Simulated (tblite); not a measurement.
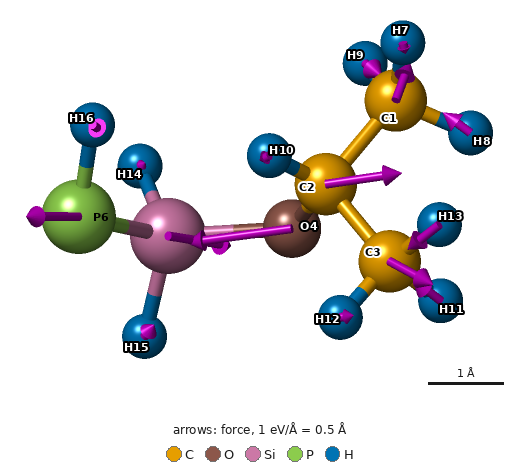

Starting geometry of C3H10OPSi (multiplicity 2) with the computed forces as purple arrows. The picture is a ball-and-stick view, seen at a tilt.

Theory: tblite, GFN2-xTB geometry optimisation, gas phase. 

Question: What follows when this structure is relaxed?

Answer: It isn't relaxed: the largest force vector, on the O atom, is 2.98 eV/Å. The final displacements have little in common with the starting forces (cosine between the two patterns 0.11). The largest move after the best rigid fit is that of an H atom, 1.95 Å. By element the largest moves are H 1.95 Å, P 0.79 Å, O 0.55 Å, C 0.38 Å, Si 0.25 Å. Among the contacts that change: P–Si 2.129 → 2.234 Å, O–Si 1.678 → 1.614 Å, C–H 1.129 → 1.086 Å, C–O 1.363 → 1.405 Å. Bond angles that change, for instance: Si–P–H 114.7° → 94.6°, C–O–Si 118.0° → 129.5°, O–C–H 117.1° → 108.5°. Among other motions, groups turn about P–Si by about 130°, C–O by about 40°, C–C by about 30°. The energy falls by 78.0 kJ/mol in 143 geometry steps.

The GFN2-xTB geometry optimisation behind this (16 atoms in its input) took 0.77 s of wall time on one thread of Arm Neoverse V2, with a peak memory of 0.18 GiB. The host was shared, so the time is rough.
